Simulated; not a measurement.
**Nudged elastic band, with input and output: C2H7NOSn (part 2 of 2)**

Continued. System: C2H7NOSn. Method: RKS PBE0-D4/def2-SVP. One setting was made poor on purpose. It belongs to a series of runs on one base structure; here: band between the two ends.

Geometry of the input (Å):
```
C  -1.0607  1.6458  1.3840
N  -1.3254  0.4955  0.9312
Sn 0.2670  -0.7090  0.3600
C  -0.0299  -1.2548  -1.6875
O  1.9150  0.3936  0.6074
H  -1.8869  2.3178  1.6941
H  -0.0411  2.0700  1.5100
H  0.4548  -1.9920  1.4714
H  -1.0104  -1.7417  -1.7877
H  -0.0151  -0.3555  -2.3190
H  0.7555  -1.9470  -2.0202
H  2.0544  1.0219  -0.1095
```

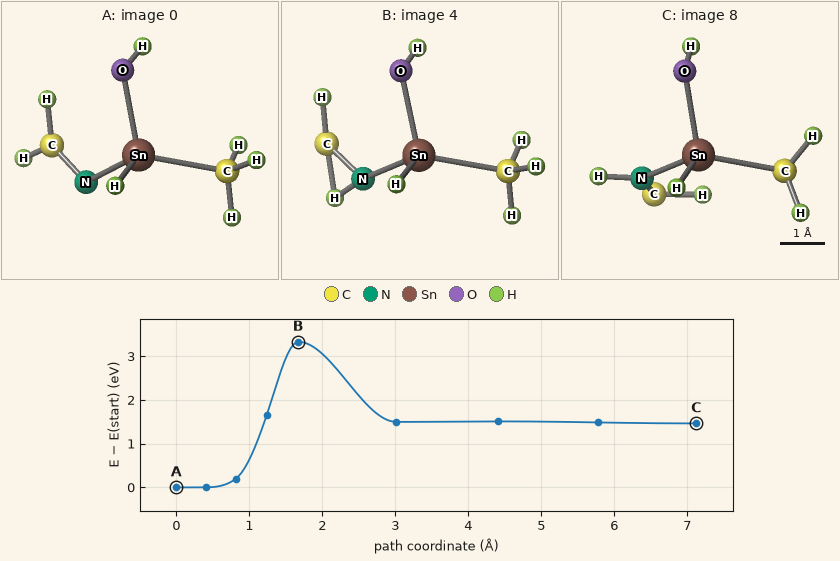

*Images of the last band (counted from 0; ball-and-stick, seen at a tilt) above the energy along the path; the line is a cubic interpolation that uses the forces.*

The highest image is number 4, 3.332 eV above the start and 1.867 eV above the end (the climbing image); the end lies 1.465 eV above the start. The path is 7.12 Å long. The band converged in 31 iterations.

```
Total energy: -11541.82207035 eV, -424.1541377574 hartree
Atom 0 at    -0.965331     1.974738     1.399433 Å, force    -0.002920     0.003454    -0.003614 eV/Å
Atom 1 at    -1.201310     0.750782     0.989615 Å, force     0.000632    -0.000694    -0.003640 eV/Å
Atom 2 at     0.282782    -0.666642     0.400722 Å, force    -0.001676    -0.005860     0.002341 eV/Å
Atom 3 at    -0.061655    -1.297518    -1.620930 Å, force     0.003417     0.005204     0.001686 eV/Å
Atom 4 at     1.933771     0.435199     0.582775 Å, force    -0.000773     0.000308    -0.001249 eV/Å
Atom 5 at    -2.129588     1.429184     1.277160 Å, force     0.001631     0.001337     0.004342 eV/Å
Atom 6 at     0.086629     2.354350     1.477992 Å, force     0.001496    -0.002094     0.001858 eV/Å
Atom 7 at     0.483418    -1.918262     1.551990 Å, force    -0.001092    -0.000136     0.000975 eV/Å
Atom 8 at    -1.113692    -1.596118    -1.731788 Å, force     0.000852    -0.002238     0.000216 eV/Å
Atom 9 at     0.147298    -0.465392    -2.307493 Å, force    -0.003456    -0.001169    -0.002633 eV/Å
Atom 10 at     0.586715    -2.148788    -1.870431 Å, force     0.001239     0.001298    -0.000277 eV/Å
Atom 11 at     2.028064     1.093165    -0.114944 Å, force     0.000648     0.000589    -0.000005 eV/Å
Dipole moment:    -0.046061    -0.371176    -0.536161 e Å
this run last wrote the band of iteration 31 to [file]
```

**The last band as extended XYZ (Å, eV, eV/Å)**
```
12
Properties=species:S:1:pos:R:3:forces:R:3 image=0 energy=-11545.15406
C    -1.0607    1.6458    1.3840   -0.0189   0.0184   0.0086
N    -1.3254    0.4955    0.9312    0.0131  -0.0074   0.0000
Sn    0.2670   -0.7090    0.3600    0.0008  -0.0086  -0.0037
C    -0.0299   -1.2548   -1.6875    0.0030   0.0030  -0.0002
O     1.9150    0.3936    0.6074    0.0011   0.0049  -0.0054
H    -1.8869    2.3178    1.6941   -0.0051  -0.0004   0.0009
H    -0.0411    2.0700    1.5100    0.0098  -0.0099  -0.0045
H     0.4548   -1.9920    1.4714   -0.0078   0.0005   0.0015
H    -1.0104   -1.7417   -1.7877    0.0022  -0.0001  -0.0006
H    -0.0151   -0.3555   -2.3190   -0.0033   0.0008   0.0016
H     0.7555   -1.9470   -2.0202   -0.0004  -0.0024   0.0019
H     2.0544    1.0219   -0.1095    0.0055   0.0010  -0.0001
12
Properties=species:S:1:pos:R:3:forces:R:3 image=1 energy=-11545.15230
C    -1.0962    1.6281    1.3789    0.0238  -0.0011   0.0090
N    -1.3078    0.4636    0.9361   -0.0178   0.0036   0.0146
Sn    0.3054   -0.7078    0.3630   -0.0088   0.0130  -0.0079
C    -0.0236   -1.2487   -1.6808    0.0114  -0.0153  -0.0067
O     1.9465    0.4075    0.5950   -0.0032   0.0054   0.0000
H    -1.9531    2.2624    1.6859    0.0098   0.0094  -0.0043
H    -0.0963    2.1007    1.5011   -0.0195  -0.0187  -0.0048
H     0.5045   -1.9869    1.4767    0.0022   0.0044  -0.0027
H    -1.0804   -1.5259   -1.8011   -0.0003  -0.0027  -0.0006
H     0.1954   -0.3941   -2.3362    0.0026   0.0013   0.0058
H     0.6116   -2.0981   -1.9670    0.0008   0.0047  -0.0017
H     2.0711    1.0438   -0.1176   -0.0010  -0.0040  -0.0007
12
Properties=species:S:1:pos:R:3:forces:R:3 image=2 energy=-11544.95869
C    -1.0625    1.6811    1.3584   -0.2440  -0.4593  -0.1640
N    -1.1384    0.5068    0.9134   -0.1239  -0.3579  -0.1129
Sn    0.3668   -0.7281    0.3615    0.2483  -0.0938  -0.0363
C    -0.0522   -1.2512   -1.6680    0.0689  -0.0205  -0.0171
O     2.0254    0.3544    0.5988    0.1858  -0.0518  -0.0737
H    -2.0732    2.0675    1.5424    0.1327   1.1899   0.4590
H    -0.1268    2.2744    1.5527   -0.4938  -0.1315  -0.0339
H     0.4489   -1.9982    1.4935    0.0915  -0.0503   0.0010
H    -1.1174   -1.5075   -1.7688    0.0416   0.0138   0.0717
H     0.1703   -0.3974   -2.3231    0.0161  -0.0135  -0.0127
H     0.5607   -2.1111   -1.9647    0.0125  -0.0343  -0.0878
H     2.0754    1.0540   -0.0620    0.0644   0.0093   0.0067
12
Properties=species:S:1:pos:R:3:forces:R:3 image=3 energy=-11543.50743
C    -1.0181    1.8067    1.3654   -0.7254  -1.8687  -0.6507
N    -1.1220    0.6139    0.9300    0.9850  -1.6351  -0.6187
Sn    0.3105   -0.6971    0.3839    0.5559  -0.2232  -0.1039
C    -0.0499   -1.2669   -1.6472    0.0499  -0.0241  -0.0009
O     1.9632    0.3900    0.6240    0.3919  -0.0033  -0.0264
H    -2.1287    1.7535    1.3815   -0.0052   3.7018   1.3672
H    -0.0166    2.3348    1.5330   -1.3698   0.1327   0.0940
H     0.4249   -1.9613    1.5222    0.0307  -0.0652  -0.0018
H    -1.1065   -1.5421   -1.7782    0.0221   0.0078   0.0522
H     0.1827   -0.4239   -2.3131    0.0076  -0.0122  -0.0030
H     0.5846   -2.1240   -1.9072   -0.0005  -0.0227  -0.0692
H     2.0531    1.0611   -0.0602    0.0578   0.0122  -0.0389
12
Properties=species:S:1:pos:R:3:forces:R:3 image=4 energy=-11541.82204
C    -0.9653    1.9747    1.3994   -0.0029   0.0035  -0.0036
N    -1.2013    0.7508    0.9896    0.0006  -0.0007  -0.0036
Sn    0.2828   -0.6666    0.4007   -0.0017  -0.0059   0.0023
C    -0.0617   -1.2975   -1.6209    0.0034   0.0052   0.0017
O     1.9338    0.4352    0.5828   -0.0008   0.0003  -0.0012
H    -2.1296    1.4292    1.2772    0.0016   0.0013   0.0043
H     0.0866    2.3544    1.4780    0.0015  -0.0021   0.0019
H     0.4834   -1.9183    1.5520   -0.0011  -0.0001   0.0010
H    -1.1137   -1.5961   -1.7318    0.0009  -0.0022   0.0002
H     0.1473   -0.4654   -2.3075   -0.0035  -0.0012  -0.0026
H     0.5867   -2.1488   -1.8704    0.0012   0.0013  -0.0003
H     2.0281    1.0932   -0.1149    0.0006   0.0006   0.0000
12
Properties=species:S:1:pos:R:3:forces:R:3 image=5 energy=-11543.65449
C    -0.7855    2.1990    1.2160   -0.0062   0.0236  -0.0183
N    -1.0278    0.9295    1.0341    0.0143  -0.0227   0.0088
Sn    0.3241   -0.6031    0.4003   -0.0053   0.0063  -0.0092
C    -0.2143   -1.3122   -1.5426    0.0047  -0.0007   0.0002
O     2.0133    0.4191    0.2731   -0.0247   0.0126  -0.0009
H    -1.9898    0.6454    1.2262    0.0028  -0.0054  -0.0009
H     0.2989    2.3788    0.9749    0.0043  -0.0095   0.0072
H     0.4921   -1.7807    1.6362    0.0004   0.0056   0.0018
H    -1.1894   -1.8181   -1.5142   -0.0003   0.0000   0.0054
H    -0.2647   -0.4540   -2.2263   -0.0036  -0.0008  -0.0016
H     0.5493   -2.0173   -1.8997   -0.0022   0.0005  -0.0044
H     1.8709    1.3583    0.4562    0.0157  -0.0096   0.0119
12
Properties=species:S:1:pos:R:3:forces:R:3 image=6 energy=-11543.64386
C    -0.9384    2.1306    0.8453   -0.0045   0.0043   0.0037
N    -0.9854    0.8692    1.1854    0.0078  -0.0042  -0.0059
Sn    0.3424   -0.6553    0.5234    0.0007  -0.0053   0.0000
C    -0.2123   -1.1464   -1.4813   -0.0019   0.0017   0.0006
O     2.0910    0.2732    0.5474    0.0001   0.0018  -0.0003
H    -1.7310    0.6193    1.8371   -0.0023   0.0033  -0.0008
H    -0.0673    2.2551    0.1419    0.0017  -0.0021   0.0027
H     0.4770   -1.9170    1.6731   -0.0006   0.0001   0.0012
H    -1.0998   -1.7942   -1.4829    0.0003  -0.0005   0.0000
H    -0.4425   -0.2154   -2.0179   -0.0013  -0.0016  -0.0027
H     0.6187   -1.6616   -1.9824    0.0004   0.0008   0.0016
H     2.0247    1.1873    0.2449   -0.0003   0.0018  -0.0002
12
Properties=species:S:1:pos:R:3:forces:R:3 image=7 energy=-11543.66697
C    -1.2679    1.9867    0.6150   -0.0041   0.0026  -0.0023
N    -0.8920    0.9105    1.2564    0.0021  -0.0050  -0.0019
Sn    0.3885   -0.6395    0.5680    0.0050   0.0004   0.0022
C    -0.1867   -1.0112   -1.4546   -0.0013   0.0052   0.0020
O     2.2292    0.0970    0.6685    0.0028  -0.0039   0.0034
H    -1.2336    0.8340    2.2164    0.0086   0.0066   0.0068
H    -0.8132    1.9401   -0.4123   -0.0179  -0.0094  -0.0126
H     0.4128   -1.9422    1.6789   -0.0045  -0.0016   0.0000
H    -1.0439   -1.6983   -1.4752    0.0016   0.0024  -0.0022
H    -0.4719   -0.0627   -1.9309   -0.0012   0.0034   0.0008
H     0.6557   -1.4568   -2.0008    0.0017   0.0059   0.0008
H     2.3001    0.9870    0.3048    0.0071  -0.0065   0.0032
12
Properties=species:S:1:pos:R:3:forces:R:3 image=8 energy=-11543.68874
C    -1.5677    1.8393    0.5699    0.0010  -0.0016   0.0035
N    -0.7709    1.0522    1.2429   -0.0060   0.0045  -0.0006
Sn    0.3948   -0.6082    0.5869   -0.0038   0.0035  -0.0005
C    -0.1352   -0.9101   -1.4607   -0.0002  -0.0056  -0.0099
O     2.3033   -0.0955    0.8011    0.0002   0.0046  -0.0032
H    -0.6854    1.2720    2.2377    0.0000  -0.0010  -0.0113
H    -1.5693    1.4928   -0.4977    0.0061  -0.0020   0.0095
H     0.2383   -1.9158    1.6792    0.0014   0.0005   0.0006
H    -0.8605   -1.7313   -1.5447    0.0109   0.0099   0.0004
H    -0.5809    0.0086   -1.8688    0.0053  -0.0097   0.0049
H     0.7718   -1.1626   -2.0273   -0.0128   0.0035   0.0033
H     2.5389    0.7034    0.3156   -0.0022  -0.0066   0.0032
```

**Results in brief**

| quantity | value |
| --- | --- |
| outcome | converged |
| highest image above the start | 3.332 eV |
| highest image above the end | 1.867 eV |
| wall time | 10 min (CPU time 20 min) |
| peak memory | 0.32 GiB |

A deliberately poor setting: spring. Whether the highest image is a saddle point, and of what order, was not checked.

Hardware used: 2 threads of AMD EPYC 7R13 (Zen 3). The host was shared, and the program was a development build.
